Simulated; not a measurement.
# Calculations on GaNH₅OCl

**1. Relaxation**

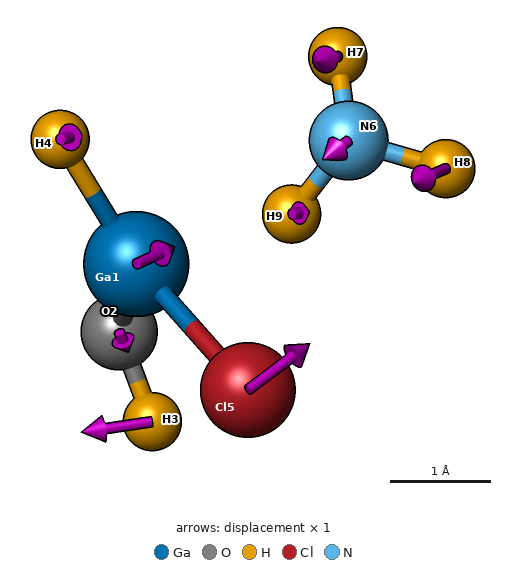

This is a relaxation of GaNH5OCl. The starting structure is drawn; purple arrows show the displacements, at their true length. The two geometries are superimposed by the best rigid fit.

A ball-and-stick model, seen from a free direction.

The run was meant to prepare an end point of a later path (reaction) calculation, from a guessed geometry; whether the relaxed structure still is that end point isn't judged here.

These are results of RKS B3LYP-D4/def2-SVP, not measurements. (no spin polarisation; force threshold 0.03 eV/Å; at most 50 steps)

What did the optimiser do to the structure, and how much energy did it gain?

Cl5 moves most after the best rigid fit: 0.87 Å. By element the largest moves are Cl 0.87 Å, H 0.75 Å, Ga 0.62 Å, N 0.40 Å, O 0.30 Å. Among the contacts that change: Ga1–N6 3.114 → 2.103 Å, Ga1–Cl5 2.178 → 2.215 Å, Ga1–O2 1.796 → 1.821 Å, N6–H9 1.042 → 1.025 Å. New bonds form, among them: Ga1–N6 (3.11 → 2.10 Å). Bond angles that change, for instance: H4–Ga1–Cl5 122.8° → 117.3°, Ga1–O2–H3 112.5° → 116.0°, H7–N6–H9 107.1° → 109.4°. Among other motions, groups turn about Ga1–O2 by about 65°. Over 15 geometry steps the energy falls by 0.787 eV. The largest force component goes from 0.89 to 0.022 eV/Å. The forces were under the threshold at step 13 (counted from 0), but the run went on from there. The run took 49 s on 2 threads of Arm Neoverse V1 (shared host), peak memory 0.23 GiB.

Limits of the set-up: the start holds two separate molecules, 2.2 Å apart at their closest, whose relative position is a soft coordinate.

**2. Relaxation**

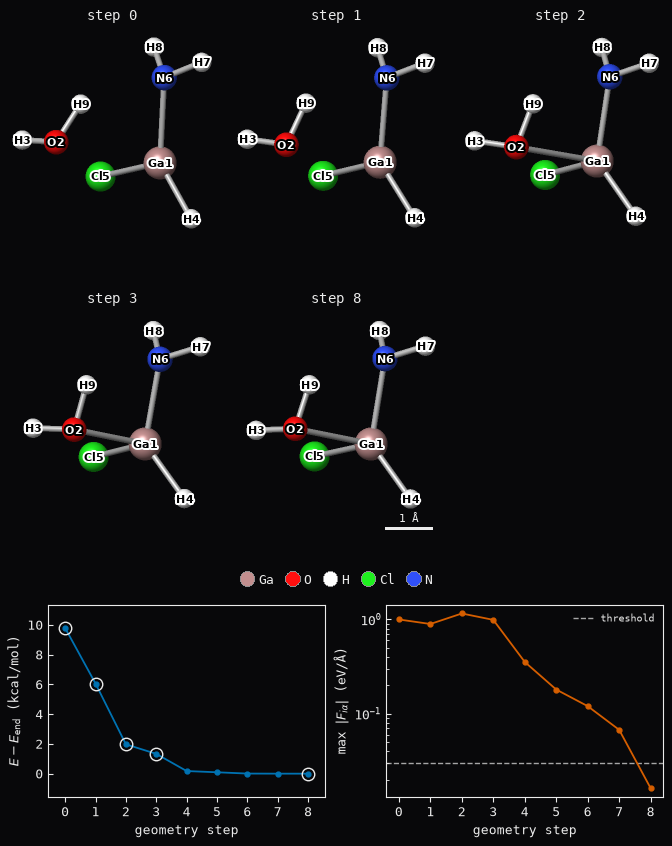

Frames of a relaxation of GaNH$_{5}$OCl, marked on the history of the run. A ball-and-stick model, seen at a tilt.

The run was meant to prepare an end point of a later path (reaction) calculation, from a guessed geometry; whether the relaxed structure still is that end point isn't judged here.

Computed with RKS B3LYP-D4/def2-SVP.

Input file:
```yaml
crystal:
  periodic: [false, false, false]
  atoms:
    - { symbol: Ga, position_ang: [0.192758, 0.590563, -0.366782] }
    - { symbol: O, position_ang: [-0.166304, -0.180118, 2.484068] }
    - { symbol: H, position_ang: [-1.115087, -0.367193, 2.466267] }
    - { symbol: H, position_ang: [1.423755, -0.296975, -0.679096] }
    - { symbol: Cl, position_ang: [-1.803959, 0.005226, -0.985835] }
    - { symbol: "N", position_ang: [0.158741, 2.217223, 0.610573] }
    - { symbol: H, position_ang: [1.002742, 2.784087, 0.64795] }
    - { symbol: H, position_ang: [-0.653863, 2.807246, 0.44029] }
    - { symbol: H, position_ang: [-0.119983, 0.798541, 2.342966] }
basis:
  gaussian: { orbitals: def2-SVP }
hamiltonian:
  xc: b3lyp
  dispersion: d4
relax:
  f_tol: 0.03
  max_steps: 50
output:
  orbitals: {}
```

Launched with:
```bash
dft run input.yaml --threads 2 --pin off --max-ram 3072MiB --backend cpu --events-out ev --progress --plain --runs-dir out
```

Question: What happens along the run?

Answer: After 8 geometry steps the energy has fallen by 9.79 kcal/mol. The largest force component goes from 1 to 0.016 eV/Å. The atom that moves furthest after the best rigid fit is O2 (0.46 Å). By element the largest moves are O 0.46 Å, Ga 0.38 Å, H 0.31 Å, Cl 0.28 Å, N 0.12 Å. Some distances before and after: Ga1–O2 2.975 → 2.140 Å, Ga1–H9 2.736 → 2.263 Å, Ga1–Cl5 2.171 → 2.202 Å, Ga1–N6 1.898 → 1.886 Å. New bonds form, among them: Ga1–O2 (2.97 → 2.14 Å). Bond angles that change, for instance: H3–O2–H9 103.6° → 106.6°, H7–N6–H8 110.2° → 107.7°. From step 0 to 1: O2 moves most (0.20 Å), energy −3.73 kcal/mol. From step 1 to 2: Ga and O atoms move most (0.19 Å), energy −4.08 kcal/mol. From step 2 to 3: H3 moves most (0.19 Å), energy −0.64 kcal/mol. From step 3 to 8: Cl5 moves most (0.08 Å), energy −1.33 kcal/mol.

Limits of the set-up: the start holds two separate molecules, 2.3 Å apart at their closest, whose relative position is a soft coordinate.

**3. Path**

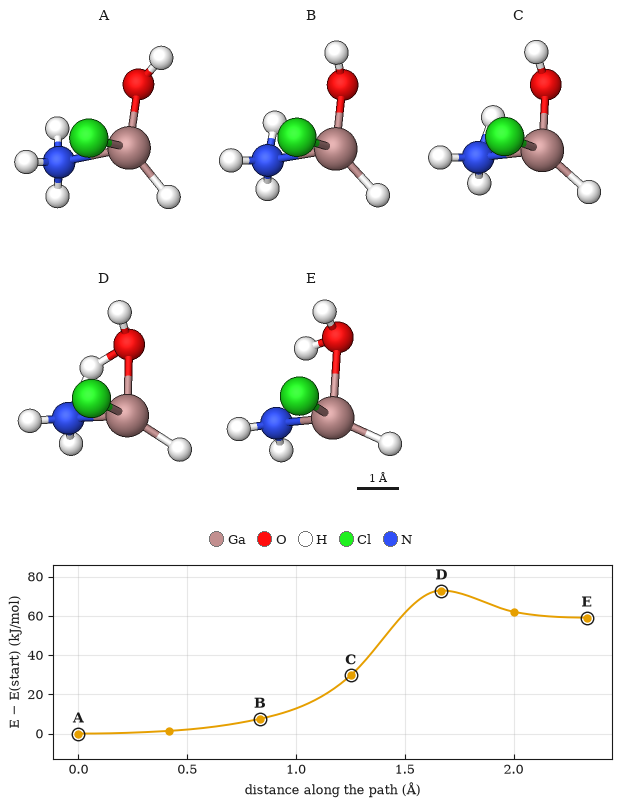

NEB run on GaNH5OCl. Images are numbered from 0 (start) to 6 (end). Frames A to E are images 0, 2, 3, 4, 6. The picture is a ball-and-stick view, seen from a free direction.

Method: RKS B3LYP-D4/def2-SVP. Settings: 5 movable images; climbing image; force threshold 0.05 eV/Å; iteration limit 60; starting path through a guess of the saddle point.

Question: Read off the barrier and say what moves.

Answer: The highest point, image 4, lies 72.9 kJ/mol above the start and 13.8 kJ/mol above the end; the end is at +59.1 kJ/mol relative to the start. A hydrogen atom shifts from one atom to another. Breaking: H–N (1.02 → 1.99 Å). Forming: H–O (2.43 → 0.99 Å). The band converged in 11 iterations. The largest component of the band force went from 11 to 0.034 eV/Å. The climbing image converged on the top of the path. Its vibrational analysis gives one imaginary mode (1005i cm⁻¹), as a transition state must have.
